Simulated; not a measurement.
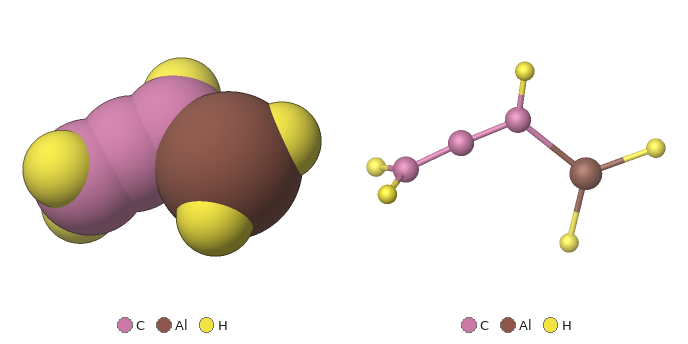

The same structure drawn twice, from different directions.

Computed geometry: PBE-D4/def2-SVP optimisation. No frequency run is at hand to confirm it as a minimum.

Give the formula.

Answer. C₃H₅Al, 9 atoms: 3 carbon, 5 hydrogen and 1 aluminium.

Count the bonded pairs by element.

Answer. 3 C–H, 2 C–C, 2 Al–H, 1 C–Al. Sticks follow a distance rule.

Timing: a run of the calculation behind this (9 atoms in its input) took 20 s (wall time) on 2 threads of Intel Xeon Platinum 8488C. The host was shared, so the time is rough. The program was a development build.
